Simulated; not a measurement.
## Br on Mg(0001): change of the work function

Aim: the work function of Mg(0001) at several coverages of Br (fcc site), and the dipole that each adsorbate carries.

Main program and level: unnamed code; plane-wave DFT, PBE, built-in PAW.

### 1. The structure

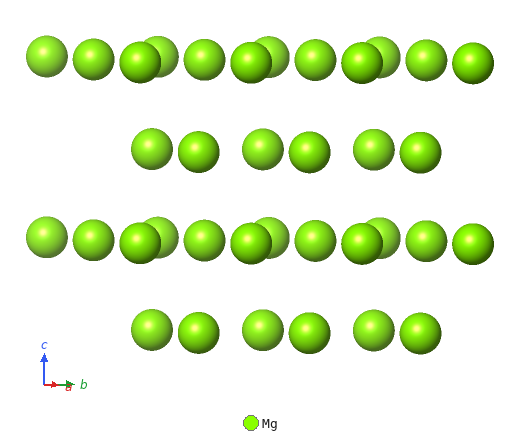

Start, viewed from the side, with the c axis up; magnesium green. 2×3×1 cells are drawn. Some periodic images of atoms are drawn too.

The cell holds 4 atoms: 4 Mg. Its edges and angles: a = 3.210 Å, b = 3.210 Å, c = 25.820 Å, α = 90.0°, β = 90.0°, γ = 60.0°. Vacuum lies along c.

Structure file:

```cif
data_structure
_symmetry_space_group_name_H-M 'P 1'
_symmetry_Int_Tables_number 1
_cell_length_a 3.2100
_cell_length_b 3.2100
_cell_length_c 25.8196
_cell_angle_alpha 90.000
_cell_angle_beta 90.000
_cell_angle_gamma 60.000
_cell_volume 230.40
loop_
_atom_site_label
_atom_site_type_symbol
_atom_site_fract_x
_atom_site_fract_y
_atom_site_fract_z
_atom_site_occupancy
Mg1 Mg 0.66667 0.66667 0.34857 1
Mg2 Mg 0.00000 0.00000 0.44952 1
Mg3 Mg 0.66667 0.66667 0.55048 1
Mg4 Mg 0.00000 0.00000 0.65143 1
```

### 2. The clean slab

The bare slab comes first, as the zero from which every change is counted. The two lowest layers are held at bulk places and the upper ones relax. The dipole correction removes the false field that a one-sided slab makes across the periodic vacuum, so each face gets a flat vacuum level of its own.

Input file input.yaml:

```yaml
crystal:
  lattice:
    - [3.21, 0.0, 0.0]
    - [1.605, 2.7799415461, 0.0]
    - [0.0, 0.0, 25.81956]
  atoms:
    - { symbol: Mg, position: [0.6666666667, 0.6666666667, 0.3485729424] }
    - { symbol: Mg, position: [0.0, 0.0, 0.4495243141] }
    - { symbol: Mg, position: [0.6666666667, 0.6666666667, 0.5504756859] }
    - { symbol: Mg, position: [0.0, 0.0, 0.6514270576] }
kpoints:
  mp_grid: { grid: [12, 12, 1] }
hamiltonian:
  xc: pbe
scf:
  occupations: { method: fermi_dirac, width: 0.1 }
  convergence: { dr2_threshold: 1.0e-08 }
efield:
  axis: 3
  dipole_correction: true
  ramp_position: 0.97
  ramp_width: 0.06
relax:
  f_tol: 0.02
  max_steps: 60
  constraints: [{ sites: [0, 1] }]
output:
  write_potential: true
  write_density: true
  volumetric_format: npy
```

On the command line:

```bash
> dft run input.yaml --threads 4 --pin off --max-ram 16384MiB --backend cpu --events-out ev --progress --plain --runs-dir out
```

Numbers of over 12 decimals in the logs are rounded to 6 here.

Output:

```text
Engine: dft, aarch64-unknown-linux-gnu
Pseudopotentials: kind: paw
Pseudopotential: Mg, paw, valence charge 10, recommended cutoff 420 eV (normal), Mg.paw
Functional definition: PBE
  parameter kappa = 0.804
  parameter beta = 0.066725
  exchange = pbe_x(kappa = kappa, mu = beta*pi^2/3)
  correlation = pbe_c(beta = beta)
Crystal: 4 atoms, lattice volume = 230.404 Å³
Basis set: ecut = 420 eV, 4575 PW (Γ), exchange–correlation on 48×48×360 points (8 copies of the dense FFT grid, shifted against one another)
Bands: 24, of which v1, the nominal top of the filled ones, is band 20 counted from 1 (19 counted from 0)
Symmetry: 6 space group operations
k-points: 19 of 144 (time reversal used)
Non-local potential: Mg, projectors of the file, l = 0: 3, l = 1: 2, l = 2: 1
PAW form: soft (Blöchl's): semilocal exchange-correlation on the pseudo side does not see the compensation charge
PAW one-centre angular grid: Mg, 110 points (default); XC on 64 Gauss nodes
Initial density: superposition of atomic densities (neutral atoms: chi_scale 0, normalization atom), corrected by the library's trained network
Initial wavefunctions: pseudopotential atomic-orbital guess
Functional: x = pbe(κ = 0.804, μ = 0.219515), c = pbe(β = 0.066725)
SCF iter   1: F=—  HF=-7694.613554 eV  |F-HF|=—  |Δ(HF+E_count)|=         —  Δρ=7.47e-4  dr2=5.39e-3  ethr=1.77e-3  p=0.000 e·Å  D=2.46e-14 V/Å  ΔV_dip=-0.00 eV  dr2_dipole=1.19e-8  V_vac-E_F(+/−)=3.79/3.79 eV  ⟨swp⟩=8.1  Hψ=2477  notcnv=0
efield: sawtooth ramp at fractional position 0.9700 (set: `efield.ramp_position`, or a place that a band, a saddle search or an elastic batch's reference lends), width 0.0600; the density the first Hamiltonian is built on has a dipole p = 0.000 e·Å; the dipole correction subtracts the counter field D = 2.46e-14 V/Å, which shifts the + side's vacuum level by -0.00 eV against the − side's; the planar-averaged density in the ramp window peaks in size at 1.5e-5 e/Å³
preconditioner: auto → LDOS  [metal: Δε(μ)=0.163 eV  Ē_g=4.548 eV  σ=0.100 eV  W_gap=0.39  n_scr=16 (ndim 8)  ℏωp=6.9 eV  f_vac=0.528  D(μ)=2.23/eV (n_scr^D=10)  β→1.0]
SCF iter   2: F=—  HF=-7694.613895 eV  |F-HF|=—  |Δ(HF+E_count)|=   3.41e-4  Δρ=2.82e-4  dr2=3.90e-4  ethr=1.35e-5  p=0.000 e·Å  D=1.21e-5 V/Å  ΔV_dip=-0.00 eV  dr2_dipole=1.36e-8  V_vac-E_F(+/−)=3.82/3.82 eV  ⟨swp⟩=2.1  Hψ=706  notcnv=0
SCF iter   3: F=—  HF=-7694.613927 eV  |F-HF|=—  |Δ(HF+E_count)|=   3.18e-5  Δρ=9.30e-5  dr2=4.23e-5  ethr=9.74e-7  p=-0.000 e·Å  D=-5.78e-8 V/Å  ΔV_dip=0.00 eV  dr2_dipole=1.56e-10  V_vac-E_F(+/−)=3.80/3.80 eV  ⟨swp⟩=2.3  Hψ=617  notcnv=0
SCF iter   4: F=—  HF=-7694.613950 eV  |F-HF|=—  |Δ(HF+E_count)|=   2.27e-5  Δρ=2.68e-5  dr2=4.91e-6  ethr=1.06e-7  p=-0.000 e·Å  D=-1.87e-7 V/Å  ΔV_dip=0.00 eV  dr2_dipole=4.57e-11  V_vac-E_F(+/−)=3.79/3.79 eV  ⟨swp⟩=2.0  Hψ=527  notcnv=0
SCF iter   5: F=—  HF=-7694.613928 eV  |F-HF|=—  |Δ(HF+E_count)|=   2.16e-5  Δρ=6.90e-6  dr2=4.91e-7  ethr=1.23e-8  p=-0.000 e·Å  D=-1.87e-7 V/Å  ΔV_dip=0.00 eV  dr2_dipole=4.51e-11  V_vac-E_F(+/−)=3.79/3.79 eV  ⟨swp⟩=2.1  Hψ=509  notcnv=0
SCF iter   6: F=—  HF=-7694.613928 eV  |F-HF|=—  |Δ(HF+E_count)|=   2.89e-7  Δρ=1.60e-6  dr2=2.03e-8  ethr=1.23e-9  p=-0.000 e·Å  D=-9.95e-8 V/Å  ΔV_dip=0.00 eV  dr2_dipole=1.03e-12  V_vac-E_F(+/−)=3.79/3.79 eV  ⟨swp⟩=2.0  Hψ=530  notcnv=0
SCF iter   7: F=-7694.613928 eV  HF=-7694.613928 eV  |F-HF|=7.70e-10  |Δ(HF+E_count)|=   7.81e-9  Δρ=3.80e-7  dr2=3.37e-10  ethr=2.50e-11  p=-0.000 e·Å  D=-9.49e-9 V/Å  ΔV_dip=0.00 eV  dr2_dipole=6.65e-13  V_vac-E_F(+/−)=3.79/3.79 eV  ⟨swp⟩=8.7  Hψ=2636  notcnv=0
SCF 1 converged in 7 iterations: F = -7694.613928 eV  dr2 = 3.37e-10
  greatest PAW one-centre occupation: 1.000 electrons in one spin orbital (limit 2), on the Mg atom at site 2 (counted from 0), in its partial waves of l = 0
relax step   1: F+E_penalty+E_count = -7694.61392834 eV  Δ(F+E_penalty+E_count) = +0.000e0 eV  max|allowed force component| = 4.415e-2 eV/Å  Δτ_max = 0.0000 Å  (7 SCF iters, accepted)
Initial density: handed on by an earlier stage of this run
Initial wavefunctions: those handed on with the density
iter 1 solved again at ethr=7.55e-6 eV; its pass at ethr=3.10e-3 eV (dr2=3.02e-3 eV) is discarded
SCF iter   1: F=—  HF=-7694.614720 eV  |F-HF|=—  |Δ(HF+E_count)|=         —  Δρ=2.19e-4  dr2=9.85e-4  ethr=7.55e-6  p=-0.000 e·Å  D=-2.58e-8 V/Å  ΔV_dip=0.00 eV  dr2_dipole=5.18e-5  V_vac-E_F(+/−)=3.79/3.79 eV  ⟨swp⟩=2.3  Hψ=1585  notcnv=0
efield: sawtooth ramp at fractional position 0.9700 (set: `efield.ramp_position`, or a place that a band, a saddle search or an elastic batch's reference lends), width 0.0600; the density the first Hamiltonian is built on has a dipole p = -0.000 e·Å; the dipole correction subtracts the counter field D = -2.58e-8 V/Å, which shifts the + side's vacuum level by +0.00 eV against the − side's; the planar-averaged density in the ramp window peaks in size at 3.7e-7 e/Å³
preconditioner: auto → LDOS  [metal: Δε(μ)=0.173 eV  Ē_g=4.535 eV  σ=0.100 eV  W_gap=0.41  n_scr=16 (ndim 8)  ℏωp=6.9 eV  f_vac=0.529  D(μ)=2.24/eV (n_scr^D=10)  β→1.0]
SCF iter   2: F=—  HF=-7694.614661 eV  |F-HF|=—  |Δ(HF+E_count)|=   5.90e-5  Δρ=7.35e-5  dr2=3.77e-5  ethr=2.46e-6  p=-0.000 e·Å  D=-6.75e-5 V/Å  ΔV_dip=0.00 eV  dr2_dipole=1.71e-6  V_vac-E_F(+/−)=3.79/3.79 eV  ⟨swp⟩=2.0  Hψ=503  notcnv=0
SCF iter   3: F=—  HF=-7694.614690 eV  |F-HF|=—  |Δ(HF+E_count)|=   2.95e-5  Δρ=2.08e-5  dr2=3.89e-6  ethr=9.43e-8  p=0.000 e·Å  D=9.60e-5 V/Å  ΔV_dip=-0.00 eV  dr2_dipole=1.73e-10  V_vac-E_F(+/−)=3.79/3.79 eV  ⟨swp⟩=2.0  Hψ=776  notcnv=0
SCF iter   4: F=—  HF=-7694.614664 eV  |F-HF|=—  |Δ(HF+E_count)|=   2.60e-5  Δρ=5.71e-6  dr2=4.02e-7  ethr=9.73e-9  p=0.000 e·Å  D=1.11e-4 V/Å  ΔV_dip=-0.00 eV  dr2_dipole=1.70e-8  V_vac-E_F(+/−)=3.79/3.79 eV  ⟨swp⟩=2.0  Hψ=522  notcnv=0
SCF iter   5: F=-7694.614664 eV  HF=-7694.614664 eV  |F-HF|=2.90e-9  |Δ(HF+E_count)|=   3.01e-8  Δρ=1.43e-6  dr2=7.83e-9  ethr=2.50e-11  p=0.000 e·Å  D=1.31e-4 V/Å  ΔV_dip=-0.00 eV  dr2_dipole=1.09e-9  V_vac-E_F(+/−)=3.79/3.79 eV  ⟨swp⟩=7.8  Hψ=2951  notcnv=0
SCF 2 converged in 5 iterations: F = -7694.614664 eV  dr2 = 7.83e-9
  greatest PAW one-centre occupation: 1.000 electrons in one spin orbital (limit 2), on the Mg atom at site 1 (counted from 0), in its partial waves of l = 0
relax step   2: F+E_penalty+E_count = -7694.61466413 eV  Δ(F+E_penalty+E_count) = -7.358e-4 eV  max|allowed force component| = 1.544e-2 eV/Å  Δτ_max = 0.0287 Å  (5 SCF iters, accepted)
NSCF: frozen V_eff on 19 k-points
the band table was solved once a step of the walk had ended and its energy, with any forces and stress, was formed, with the checks that follow a solve (2497 applications of the Hamiltonian). They found nothing against the state; the energy, forces and stress were not computed again (output.eigenvalues in the input reference)
WARN: The output density's exchange-correlation potential varies sharply where the density is thin. Do not read a vacuum level from v_tot or v_xc, or from such a field of the output density. On a cell that repeats whose density bears no net charge and no dipole along the vacuum's axis use v_es (v_loc + v_h of the components); under efield.dipole_correction with no amplitude use v_es + v_field, which holds any externa [...]
SCF converged after 5 iterations
Free energy (F): -7694.614664 eV
Harris-Foulkes:  -7694.614664 eV  (|F-HF|=2.90e-9)
Internal energy: -7694.543245 eV  (E = F + TS)
E sigma→0 (E₀):  -7694.578954 eV
Entropy (-TS):   -0.071420 eV (-17.855 meV/atom)
Fermi energy:    0.029478 eV
Dipole field:    D = 0.000172 V/Å  (p = 0.000219 e·Å, saw-weighted, corrected)
Work function:   Φ+ = 3.7873 eV   Φ− = 3.7918 eV
Levels:          The Fermi level and band energies are counted from a zero that moves with the ramp; work functions are not
--- Per-component energies (eV) ---
  E_band       = -1655.090313
  E_kinetic    = 297.500953
  E_local      = -32041.579238  (includes V_loc(G=0)·N_el)
  E_nonlocal   = 383.077103
  E_hartree    = 14982.417456
  E_xc         = -112.093321
  E_vxc        = -144.525410  (∫ρ·V_xc dr)
  E_paw        = -1170.697246  (= ΣΔE_a)
  E_vpaw       = -114.398191  (= ΣTr[D̂ρ^β])
  E_aug_tail   = -0.000015  (compensation charges beyond the density's cutoff)
  E_efield     = 0.000000  (sawtooth field / dipole correction)
  E_vefield    = -0.000058  (∫n·V_field dr)
  E_ewald      = 9966.831063
  E_smearing   = -0.071420  (= −TS)
  E_closure    = -0.000000  (closes the sum)
  Σ components = -7694.614664   (vs F -7694.614664, Δ=0.00e0)
--- Forces (eV/Å), atoms counted from 1 ---
  atom   1  Mg    -0.00000000     0.00000000    -0.04352536
  atom   2  Mg     0.00000000    -0.00000000     0.03942650
  atom   3  Mg    -0.00000000     0.00000000    -0.01135302
  atom   4  Mg     0.00000000    -0.00000000     0.01543563
  max |Σ_I F_I| component: 1.63e-5 eV/Å
--- Band table (eV; the first three rows and the last of 19) ---
  k-point 0: bands = [... 16 lower, -6.5118, -5.7358, -4.4563, -2.7079, -0.9499, 1.2324, 2.8336, 3.6962]
  k-point 1: bands = [... 16 lower, -6.3761, -5.6010, -4.3227, -2.5750, -0.8237, 1.3598, 2.9633, 3.8279]
  k-point 2: bands = [... 16 lower, -5.9704, -5.1979, -3.9232, -2.1781, -0.4451, 1.7374, 3.3475, 4.2198]
  k-point 18: bands = [... 16 lower, -0.2640, -0.2571, -0.2503, 0.4095, 0.4203, 0.4303, 1.5893, 2.1911]
--- Relaxed structure (2 steps of the walk, 2 accepted, 0 SCFs on fresh bases) ---
  F+E_penalty+E_count = -7694.61466413 eV   max|allowed force component| = 1.544e-2 eV/Å
  atoms:
    - { symbol: Mg, position: [0.666667, 0.666667, 0.348573] }
    - { symbol: Mg, position: [0.0, 0.0, 0.449524] }
    - { symbol: Mg, position: [0.666667, 0.666667, 0.550673] }
    - { symbol: Mg, position: [0, 0, 0.652538] }
```

Run time: 3.6 s. Hardware: 4 threads of Arm Neoverse V1, shared host; peak memory 0.48 GiB.

The steps of the relaxation:

```
step  energy less that of the first step (eV)  largest force component (eV/Å)
   1                                   0.0000                          0.0442
   2                                  -0.0007                          0.0154
```

Forces are held to the 6 operations that the run works with; a distortion that breaks them can't arise in this run.

The atoms that moved most (Å):

```
atom     dx     dy     dz  length
 Mg4  0.000  0.000  0.029   0.029
 Mg3  0.000  0.000  0.005   0.005
```

Numbers from this step:

* energy at zero smearing: -7694.5790 eV
* work function, upper face: 3.787 eV
* dipole along the normal: 2.19e-4 e·Å

Running mean over 2.60652 Å of the planar mean; the ramp of the sawtooth is left out. Table of electron's electrostatic potential energy less the Fermi level by z:

```
z (Å)  electron's electrostatic potential energy less the Fermi level (eV)
    4                                                                 3.79
    6                                                                 3.64
    8                                                                -2.09
   10                                                                -4.04
   12                                                                -3.99
   14                                                                -4.00
   16                                                                -3.97
   18                                                                -1.31
   20                                                                 3.68
   22                                                                 3.79
```

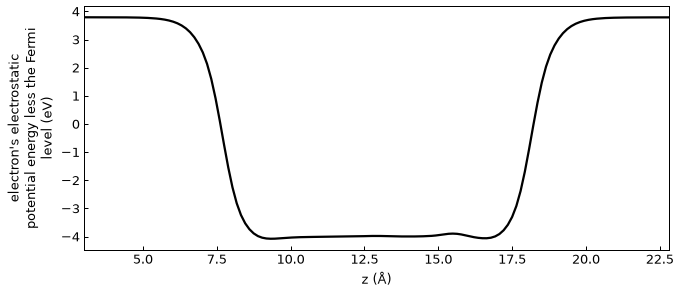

Electron's electrostatic potential energy less the Fermi level against z.

The relaxation took 2 steps and lowered the energy by 7.4e-4 eV; the largest force on the free atoms ends at 0.015 eV/Å.

The work function of the upper face is 3.79 eV.

[end of part 1 of 4]

[Logs are printed without paths, hosts, clocks, repeated set-up lines and the standing remarks that a program may print on its own settings, such as how far it seeks lower states.]

[Hosts, paths, dates, database ids (printed as entryN), source tags and the programs' standing remarks are cut or masked in the printed files.]

[Maps of the electrostatic potential energy from the program leave out the sawtooth potential of an applied field or a dipole correction, so their vacuum need not be flat; planar profiles and work functions include it.]
